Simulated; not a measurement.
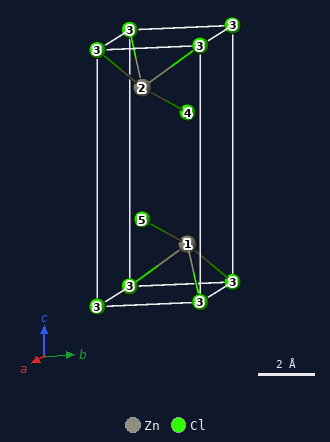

**Figure 1.** The input geometry (ball-and-stick view of the cell of the calculation, seen slightly off an axis; atoms are numbered from 1 in the order of the input).

## Geometry relaxation, with input and output: Zn2Cl3 (part 1 of 2)

- system: Zn2Cl3 (P-3m1, 5 atoms in the cell)
- method: DFT, PBE, dispersion d3bj, plane waves, PAW

The structure was built on a prototype by a generator; it need not be a known phase. The run did not end well. Figures and captions count atoms from 1; the log counts them from 0 in places.

**Input file**
```yaml
crystal:
  lattice:
    - [3.7870868178, 0.0, 0.0]
    - [-1.8935434089, 3.2797133905, 0.0]
    - [0.0, 0.0, 9.4290529086]
  atoms:
    - { symbol: Zn, position: [0.3333333333, 0.6666666667, 0.1785898274], spin: 3.0 }
    - { symbol: Zn, position: [0.6666666667, 0.3333333333, 0.8214101726], spin: 3.0 }
    - { symbol: Cl, position: [0.0, 0.0, 0.0], spin: 1.0 }
    - { symbol: Cl, position: [0.3333333333, 0.6666666667, 0.6923598937], spin: 3.0 }
    - { symbol: Cl, position: [0.6666666667, 0.3333333333, 0.3076401063], spin: 1.0 }
basis:
  ecutwfc: 420
kpoints:
  mp_grid: { grid: [12, 12, 4] }
hamiltonian:
  xc: pbe
  dispersion: d3bj
scf:
  occupations: { method: gaussian, width: 0.1 }
  convergence: { dr2_threshold: 0.0001 }
output:
  forces: true
  eigenvalues: true
  stress: true
relax:
  adjacent_minimum: "off"
  f_tol: 0.01
  max_steps: 80
  cell: { stress_tol: 0.05 }
magnetization:
  spin_polarized: true
```

Run as:
```bash
dft run input.yaml --threads 1 --pin off --max-ram 2560MiB --backend cpu --events-out ev --progress --plain --runs-dir out
```

**What the program printed**
```
Warning: scf.convergence.dr2_threshold = 1e-4 eV is looser than this run's default, which is 1e-7 eV or tighter. The error in the forces grows as the threshold's square root, so leave the key out unless less accurate forces are enough
Warning: relax.cell: scf.convergence.dr2_threshold = 1e-4 eV is looser than the 5e-10 eV advised for a relaxation that steers and ends on the stress (1e-10 eV for each atom of the cell: 5). What an SCF threshold leaves in a stress goes as its square root, and in the free energy as the threshold itself, and one threshold admits the most on a small cell: of the crystals measured, under no hybrid functional and no lock of the moments, on runs that ended without the residual-converged pass, on stresses that held no estimate of that error, the worst erred by over 100 MPa in a component at 1e-7 eV an atom and by under 5 at 1e-10. Set scf.convergence.dr2_threshold to 5e-10 eV or tighter. The threshold is an SCF's pass mark: one that does not reach it within its budget of iterations ends unconverged, or closes short of it on a stop that the run arms, and scf.convergence.dr2_threshold's page says what that costs each kind of run
The last accepted step is kept in [file] (removed where the run ends without a failure and the disk answers)
Engine: dft, aarch64-unknown-linux-gnu
Pseudopotentials: kind: paw
Pseudopotential: Zn, paw, valence charge 12, recommended cutoff 420 eV (normal), Zn.paw
Pseudopotential: Cl, paw, valence charge 7, recommended cutoff 420 eV (normal), Cl.paw
Functional definition: PBE
  parameter kappa = 0.804
  parameter beta = 0.06672455060314922
  exchange = pbe_x(kappa = kappa, mu = beta*pi^2/3)
  correlation = pbe_c(beta = beta)
Crystal: 5 atoms, lattice volume = 117.114 Å³
Basis set: ecut = 420 eV, 2287 PW (Γ), exchange–correlation on 54×54×128 points (8 copies of the dense FFT grid, shifted against one another)
Bands: 34, of which v1, the nominal top of the filled ones, is band 23 counted from 1 (22 counted from 0)
Symmetry: 6 space group operations
Space group: P3m1 (ITA 156), of the structure as read, at distance tolerance 4.9e-5 Å
Magnetic group: BNS 156.49 (UNI 1279), of the structure as read, at distance tolerance 4.9e-5 Å
k-points: 69 of 576 (time reversal used)
Non-local potential: Zn, projectors of the file, l = 0: 2, l = 1: 2, l = 2: 3, l = 3: 1
Non-local potential: Cl, projectors of the file, l = 0: 2, l = 1: 2, l = 2: 2
PAW form: soft (Blöchl's): semilocal exchange-correlation on the pseudo side does not see the compensation charge
PAW one-centre angular grid: Zn, 590 points (default); XC on 64 Gauss nodes
PAW one-centre angular grid: Cl, 110 points (default); XC on 64 Gauss nodes
Initial density: superposition of atomic densities (chi_scale 0.1, normalization cell, long waves kept (reshape's long-wave potential 0.94 eV rms))
Starting moments: Σ|m| = 11 μB on 5 of 5 sites
Initial wavefunctions: pseudopotential atomic-orbital guess
Functional: x = pbe(κ = 0.804, μ = 0.2195149727645171), c = pbe(β = 0.06672455060314922)
SCF iter   1: F=—  HF=-9878.379814 eV  |F-HF|=—  |Δ(HF+E_count)|=         —  Δρ=2.19e-1 (↑1.58e-1 ↓2.19e-1)  dr2=8.82e0  dr2_m=3.77e1  M=0.973 μB ∫|m|=1.103 μB  β_m=0.30  ethr=3.10e-3  ⟨swp⟩=7.8  Hψ=24017  notcnv=0
preconditioner: auto → Kerker (q_TF=auto, 2.326 Å⁻¹)  [metal: Δε(μ)=0.059 eV  Ē_g=14.626 eV  σ=0.100 eV  W_gap=0.30  n_scr=24 (ndim 8)  ℏωp=23.0 eV  f_vac=0.125  D(μ)=0.33/eV (n_scr^D=2)]
spin=Collinear: Kerker preconditioning applied to the charge; magnetization (m = ρ↑ − ρ↓) channel mixes plain (no charge-response kernel on spin).
SCF iter   2: F=—  HF=-9879.492315 eV  |F-HF|=—  |Δ(HF+E_count)|=    1.11e0  Δρ=1.48e-1 (↑1.17e-1 ↓1.48e-1)  dr2=4.00e0  dr2_m=1.87e1  M=0.852 μB ∫|m|=0.954 μB  β_m=0.30  ethr=3.10e-3  ⟨swp⟩=2.0  Hψ=9723  notcnv=0  defer=351
SCF iter   3: F=—  HF=-9879.936450 eV  |F-HF|=—  |Δ(HF+E_count)|=   4.44e-1  Δρ=9.37e-2 (↑9.37e-2 ↓9.34e-2)  dr2=9.13e-1  dr2_m=9.37e0  M=0.686 μB ∫|m|=0.768 μB  β_m=0.30  ethr=3.10e-3  ⟨swp⟩=2.6  Hψ=8649  notcnv=0  defer=335
SCF iter   4: F=—  HF=-9880.445795 eV  |F-HF|=—  |Δ(HF+E_count)|=   5.09e-1  Δρ=6.70e-2 (↑6.70e-2 ↓6.62e-2)  dr2=3.17e-1  dr2_m=4.75e0  M=0.580 μB ∫|m|=0.638 μB  β_m=0.30  ethr=2.03e-3  ⟨swp⟩=2.3  Hψ=9867  notcnv=0  defer=264
SCF iter   5: F=—  HF=-9880.785910 eV  |F-HF|=—  |Δ(HF+E_count)|=   3.40e-1  Δρ=5.13e-2 (↑5.13e-2 ↓4.36e-2)  dr2=2.02e-1  dr2_m=2.40e0  M=0.460 μB ∫|m|=0.507 μB  β_m=0.30  ethr=7.04e-4  ⟨swp⟩=2.6  Hψ=8128  notcnv=0  defer=264
SCF iter   6: F=—  HF=-9880.884456 eV  |F-HF|=—  |Δ(HF+E_count)|=   9.85e-2  Δρ=3.53e-2 (↑3.53e-2 ↓3.23e-2)  dr2=7.57e-2  dr2_m=1.22e0  M=0.335 μB ∫|m|=0.376 μB  β_m=0.30  ethr=4.49e-4  ⟨swp⟩=2.3  Hψ=7687  notcnv=0  defer=245
SCF iter   7: F=—  HF=-9880.978323 eV  |F-HF|=—  |Δ(HF+E_count)|=   9.39e-2  Δρ=2.46e-2 (↑2.36e-2 ↓2.46e-2)  dr2=1.73e-2  dr2_m=6.20e-1  M=0.238 μB ∫|m|=0.274 μB  β_m=0.30  ethr=1.68e-4  ⟨swp⟩=2.0  Hψ=8522  notcnv=0  defer=245
SCF iter   8: F=—  HF=-9881.044652 eV  |F-HF|=—  |Δ(HF+E_count)|=   6.63e-2  Δρ=1.92e-2 (↑1.53e-2 ↓1.92e-2)  dr2=1.39e-2  dr2_m=3.16e-1  M=0.169 μB ∫|m|=0.201 μB  β_m=0.30  ethr=3.85e-5  ⟨swp⟩=2.1  Hψ=9604  notcnv=0  defer=245
Mixer restart at iter 8: flushing history
spin-set hold released at iteration 8 (site moments contracting): the magnetisation degrees of freedom join the quasi-Newton model from the next iteration; the mixer history was flushed
SCF iter   9: F=—  HF=-9881.073884 eV  |F-HF|=—  |Δ(HF+E_count)|=   2.92e-2  Δρ=1.39e-2 (↑1.07e-2 ↓1.39e-2)  dr2=1.02e-2  dr2_m=1.61e-1  M=0.123 μB ∫|m|=0.151 μB  β_m=0.65  ethr=3.08e-5  ⟨swp⟩=1.5  Hψ=5193  notcnv=0  defer=245
SCF iter  10: F=—  HF=-9881.112522 eV  |F-HF|=—  |Δ(HF+E_count)|=   3.86e-2  Δρ=1.07e-3 (↑7.23e-4 ↓1.07e-3)  dr2=1.42e-3  dr2_m=2.63e-4  M=0.019 μB ∫|m|=0.031 μB  β_m=0.57  ethr=2.28e-5  ⟨swp⟩=2.0  Hψ=8595  notcnv=0  defer=245
SCF iter  11: F=—  HF=-9881.111992 eV  |F-HF|=—  |Δ(HF+E_count)|=   5.30e-4  Δρ=4.44e-4 (↑4.44e-4 ↓3.95e-4)  dr2=3.32e-4  dr2_m=1.63e-4  M=0.015 μB ∫|m|=0.024 μB  β_m=0.72  ethr=3.15e-6  ⟨swp⟩=2.0  Hψ=7225  notcnv=0  defer=245
SCF iter  12: F=—  HF=-9881.112606 eV  |F-HF|=—  |Δ(HF+E_count)|=   6.13e-4  Δρ=2.30e-4 (↑1.89e-4 ↓2.30e-4)  dr2=1.87e-4  dr2_m=3.56e-5  M=0.008 μB ∫|m|=0.012 μB  β_m=0.86  ethr=7.38e-7  ⟨swp⟩=2.1  Hψ=7272  notcnv=0  defer=245
SCF iter  13: F=—  HF=-9881.112868 eV  |F-HF|=—  |Δ(HF+E_count)|=   2.62e-4  Δρ=4.56e-5 (↑4.56e-5 ↓4.46e-5)  dr2=7.53e-5  dr2_m=2.44e-7  M=0.001 μB ∫|m|=0.001 μB  β_m=0.93  ethr=4.16e-7  ⟨swp⟩=2.0  Hψ=7153  notcnv=0  defer=245
SCF iter  14: F=—  HF=-9881.112889 eV  |F-HF|=—  |Δ(HF+E_count)|=   2.10e-5  Δρ=3.59e-5 (↑3.43e-5 ↓3.59e-5)  dr2=3.07e-5  dr2_m=7.84e-8  M=-0.000 μB ∫|m|=0.001 μB  β_m=0.97  ethr=1.67e-7  ⟨swp⟩=10.0  Hψ=21733  notcnv=0
SCF iter  15: F=—  HF=-9881.112893 eV  |F-HF|=—  |Δ(HF+E_count)|=   3.94e-6  Δρ=5.55e-5 (↑5.55e-5 ↓5.29e-5)  dr2=1.56e-5  dr2_m=1.17e-7  M=-0.000 μB ∫|m|=0.001 μB  β_m=0.72  ethr=6.81e-8  ⟨swp⟩=6.1  Hψ=17406  notcnv=0
SCF iter  16: F=—  HF=-9881.112885 eV  |F-HF|=—  |Δ(HF+E_count)|=   7.80e-6  Δρ=2.15e-5 (↑2.15e-5 ↓1.20e-5)  dr2=3.19e-6  dr2_m=1.47e-7  M=-0.001 μB ∫|m|=0.001 μB  β_m=0.86  ethr=3.46e-8  ⟨swp⟩=5.1  Hψ=16429  notcnv=0
SCF iter  17: F=—  HF=-9881.112886 eV  |F-HF|=—  |Δ(HF+E_count)|=   6.46e-7  Δρ=3.93e-6 (↑3.93e-6 ↓3.81e-6)  dr2=3.15e-7  dr2_m=1.95e-9  M=-0.000 μB ∫|m|=0.000 μB  β_m=0.93  ethr=7.09e-9  ⟨swp⟩=4.2  Hψ=13068  notcnv=0
SCF iter  18: F=—  HF=-9881.112886 eV  |F-HF|=—  |Δ(HF+E_count)|=   8.91e-8  Δρ=2.35e-6 (↑2.35e-6 ↓2.29e-6)  dr2=7.44e-8  dr2_m=2.43e-9  M=0.000 μB ∫|m|=0.000 μB  β_m=0.97  ethr=7.01e-10  ⟨swp⟩=3.0  Hψ=11166  notcnv=0
SCF iter  19: F=—  HF=-9881.112886 eV  |F-HF|=—  |Δ(HF+E_count)|=   1.66e-8  Δρ=9.58e-7 (↑9.58e-7 ↓7.86e-7)  dr2=7.00e-9  dr2_m=4.62e-10  M=0.000 μB ∫|m|=0.000 μB  β_m=0.98  ethr=1.65e-10  ⟨swp⟩=3.0  Hψ=10898  notcnv=0
SCF iter  20: F=-9881.112886 eV  HF=-9881.112886 eV  |F-HF|=7.28e-10  |Δ(HF+E_count)|=   1.08e-9  Δρ=3.20e-7 (↑3.20e-7 ↓2.85e-7)  dr2=1.59e-9  dr2_m=3.19e-11  M=-0.000 μB ∫|m|=0.000 μB  ethr=1.56e-11  ⟨swp⟩=1.3  Hψ=5641  notcnv=0
WARN: the starting moments were not kept: the SCF closed with an absolute magnetisation of 1.2e-5 μB, where they sum to 11 μB in size (5 sites). That is at most 0.1 of that sum. Measured as dr2_m measures the in/out step, that magnetisation stands 8.5e-12 eV from none, at or under the dr2_threshold of 1.0e-4 eV: it is no larger than a step whose dr2_m would equal this threshold. The system may hold no moment; this SCF shows only that its start led to no more than that. To try another start: raise the starting moments (crystal.atoms[].spin, magnetization.per_species, magnetization.initial_magnetization, or on a non-collinear deck that types none of these the spinor_matrix: blocks that start its atoms; where the total moment is fixed, keep their sum and leave initial_magnetization as it is; typed ones take the place of any that the run laid by itself, positive ones on a crystal's lanthanoids without a Hubbard term where scf.initial_density.shell_occupations: [] is typed) or, if the notice of its spin-set hold's release reads "site moments contracting" or "site moments show no strong build", lengthen the hold (scf.mixing.spin_hold: { on: { confirm: 4 } }). Each may lead to a state that holds a moment. A second SCF, from the converged charge density, with the starting moments and any scf.initial_density.shell_occupations laid on it anew, would have followed, and was not run: the deck does not ask for one (magnetization.retry_lost_moments is false, the default). To let it run, set magnetization.retry_lost_moments: true and run the deck again, where that key's refused combinations let it; where memory then withholds it, that run's warning says so.
SCF 1 converged in 20 iterations: F = -9881.112886 eV  dr2 = 1.59e-9
  greatest PAW one-centre occupation: 0.988 electrons in one spin orbital (limit 2), on the Zn atom at site 1 (counted from 0), in its partial waves of l = 2
relax step   1: F+E_penalty+E_count = -9881.11288600 eV  Δ(F+E_penalty+E_count) = +0.000e0 eV  max|allowed force component| = 2.752e-2 eV/Å  Δτ_max = 0.0000 Å  P = -1.743 GPa  Ω = 117.114 Å³  (20 SCF iters, accepted)
Crystal: 5 atoms, lattice volume = 109.174 Å³
Basis set: ecut = 420 eV, 2131 PW (Γ), exchange–correlation on 54×54×128 points (8 copies of the dense FFT grid, shifted against one another)
Initial density: handed on by an earlier stage of this run
Starting moments: Σ|m| = 11 μB on 5 of 5 sites; this step starts from the density that it was given
Initial wavefunctions: those handed on with the density
iter 1 solved again at ethr=3.42e-4 eV; its pass at ethr=3.10e-3 eV (dr2=1.54e-1 eV) is discarded
SCF iter   1: F=—  HF=-9880.676879 eV  |F-HF|=—  |Δ(HF+E_count)|=         —  Δρ=3.93e-2 (↑3.31e-2 ↓3.93e-2)  dr2=1.54e-1  dr2_m=1.29e0  M=0.036 μB ∫|m|=0.199 μB  β_m=0.30  ethr=3.42e-4  ⟨swp⟩=1.0  Hψ=28169  notcnv=0
preconditioner: auto → Kerker (q_TF=auto, 2.354 Å⁻¹)  [metal: Δε(μ)=0.048 eV  Ē_g=13.376 eV  σ=0.100 eV  W_gap=0.27  n_scr=24 (ndim 8)  ℏωp=23.8 eV  f_vac=0.081  D(μ)=1.02/eV (n_scr^D=2)]
spin=Collinear: Kerker preconditioning applied to the charge; magnetization (m = ρ↑ − ρ↓) channel mixes plain (no charge-response kernel on spin).
SCF iter   2: F=—  HF=-9880.920418 eV  |F-HF|=—  |Δ(HF+E_count)|=   2.44e-1  Δρ=2.75e-2 (↑2.36e-2 ↓2.75e-2)  dr2=8.30e-2  dr2_m=6.44e-1  M=0.026 μB ∫|m|=0.150 μB  β_m=0.65  ethr=3.41e-4  ⟨swp⟩=1.4  Hψ=4879  notcnv=0
SCF iter   3: F=—  HF=-9881.177809 eV  |F-HF|=—  |Δ(HF+E_count)|=   2.57e-1  Δρ=2.08e-3 (↑2.08e-3 ↓1.90e-3)  dr2=2.24e-2  dr2_m=6.77e-4  M=0.001 μB ∫|m|=0.020 μB  β_m=0.54  ethr=1.85e-4  ⟨swp⟩=2.0  Hψ=9248  notcnv=0  defer=4
SCF iter   4: F=—  HF=-9881.170547 eV  |F-HF|=—  |Δ(HF+E_count)|=   7.26e-3  Δρ=8.64e-4 (↑7.47e-4 ↓8.64e-4)  dr2=1.08e-2  dr2_m=3.62e-4  M=0.001 μB ∫|m|=0.015 μB  β_m=0.77  ethr=4.98e-5  ⟨swp⟩=2.0  Hψ=7387  notcnv=0  defer=23
SCF iter   5: F=—  HF=-9881.169889 eV  |F-HF|=—  |Δ(HF+E_count)|=   6.58e-4  Δρ=3.31e-4 (↑3.30e-4 ↓3.31e-4)  dr2=5.61e-3  dr2_m=1.30e-5  M=0.000 μB ∫|m|=0.003 μB  β_m=0.88  ethr=2.39e-5  ⟨swp⟩=1.0  Hψ=5414  notcnv=0  defer=23
SCF iter   6: F=—  HF=-9881.169009 eV  |F-HF|=—  |Δ(HF+E_count)|=   8.80e-4  Δρ=2.23e-4 (↑2.15e-4 ↓2.23e-4)  dr2=9.22e-4  dr2_m=2.17e-5  M=-0.000 μB ∫|m|=0.003 μB  β_m=0.94  ethr=1.25e-5  ⟨swp⟩=1.5  Hψ=4692  notcnv=0  defer=23
iter 7 did not close the SCF: its close was put off for a magnetic moment that had not settled (scf_convergence_deferred on its scf_iter line)
SCF iter   7: F=-9881.169055 eV  HF=-9881.169065 eV  |F-HF|=9.80e-6  |Δ(HF+E_count)|=   5.60e-5  Δρ=6.12e-5 (↑6.12e-5 ↓6.02e-5)  dr2=4.70e-5  dr2_m=1.26e-7  M=0.000 μB ∫|m|=0.000 μB  β_m=0.97  ethr=2.22e-7  ⟨swp⟩=7.3  Hψ=23635  notcnv=0
iter 8 did not close the SCF: its close was put off for a magnetic moment that had not settled (scf_convergence_deferred on its scf_iter line)
SCF iter   8: F=-9881.169078 eV  HF=-9881.169078 eV  |F-HF|=5.43e-7  |Δ(HF+E_count)|=   1.33e-5  Δρ=2.31e-5 (↑2.31e-5 ↓2.28e-5)  dr2=6.41e-6  dr2_m=9.54e-9  M=0.000 μB ∫|m|=0.000 μB  β_m=0.99  ethr=1.04e-7  ⟨swp⟩=4.4  Hψ=17769  notcnv=0
iter 9 did not close the SCF: its close was put off for a magnetic moment that had not settled (scf_convergence_deferred on its scf_iter line)
SCF iter   9: F=-9881.169079 eV  HF=-9881.169080 eV  |F-HF|=1.71e-6  |Δ(HF+E_count)|=   2.17e-6  Δρ=1.70e-5 (↑1.69e-5 ↓1.70e-5)  dr2=1.59e-6  dr2_m=2.39e-9  M=0.000 μB ∫|m|=0.000 μB  β_m=0.90  ethr=1.42e-8  ⟨swp⟩=2.9  Hψ=15777  notcnv=0
iter 10 did not close the SCF: its close was put off for a magnetic moment that had not settled (scf_convergence_deferred on its scf_iter line)
SCF iter  10: F=-9881.169079 eV  HF=-9881.169081 eV  |F-HF|=1.41e-6  |Δ(HF+E_count)|=   6.27e-8  Δρ=1.50e-5 (↑1.50e-5 ↓1.50e-5)  dr2=7.69e-7  dr2_m=1.65e-9  M=0.000 μB ∫|m|=0.000 μB  β_m=0.71  ethr=3.54e-9  ⟨swp⟩=2.0  Hψ=13980  notcnv=0
iter 11 did not close the SCF: its close was put off for a magnetic moment that had not settled (scf_convergence_deferred on its scf_iter line)
SCF iter  11: F=-9881.169080 eV  HF=-9881.169080 eV  |F-HF|=2.80e-8  |Δ(HF+E_count)|=   3.81e-7  Δρ=3.91e-6 (↑3.91e-6 ↓3.82e-6)  dr2=8.51e-8  dr2_m=6.50e-10  M=0.000 μB ∫|m|=0.000 μB  β_m=0.85  ethr=1.71e-9  ⟨swp⟩=1.9  Hψ=13732  notcnv=0
SCF iter  12: F=-9881.169080 eV  HF=-9881.169080 eV  |F-HF|=9.67e-9  |Δ(HF+E_count)|=   6.61e-8  Δρ=1.44e-6 (↑1.44e-6 ↓1.43e-6)  dr2=1.20e-8  dr2_m=8.51e-12  M=-0.000 μB ∫|m|=0.000 μB  ethr=1.89e-10  ⟨swp⟩=1.5  Hψ=13216  notcnv=0
the starting moments were not kept: the SCF closed with an absolute magnetisation of 3.8e-6 μB, where they sum to 11 μB in size (5 sites). That is at most 0.1 of that sum. Measured as dr2_m measures the in/out step, that magnetisation stands 1.0e-12 eV from none, at or under the dr2_threshold of 1.0e-4 eV: it is no larger than a step whose dr2_m would equal this threshold.
SCF 2 converged in 12 iterations: F = -9881.169080 eV  dr2 = 1.20e-8
relax step   2: F+E_penalty+E_count = -9881.16908023 eV  Δ(F+E_penalty+E_count) = -5.619e-2 eV  max|allowed force component| = 6.603e-2 eV/Å  Δτ_max = 0.1441 Å  P = -0.828 GPa  Ω = 109.174 Å³  energy of the carried Pulay correction = +1.936e-3 eV  (12 SCF iters, accepted)
Crystal: 5 atoms, lattice volume = 104.148 Å³
Basis set: ecut = 420 eV, 2021 PW (Γ), exchange–correlation on 54×54×128 points (8 copies of the dense FFT grid, shifted against one another)
iter 1 solved again at ethr=8.00e-5 eV; its pass at ethr=3.10e-3 eV (dr2=3.60e-2 eV) is discarded
```

Time and hardware: the run behind this (5 atoms in its input) was stopped at its time limit after 6.7 min of wall time on one thread of Arm Neoverse V1, with a peak memory of 0.62 GiB. The host was shared with other jobs. The program was a development build.
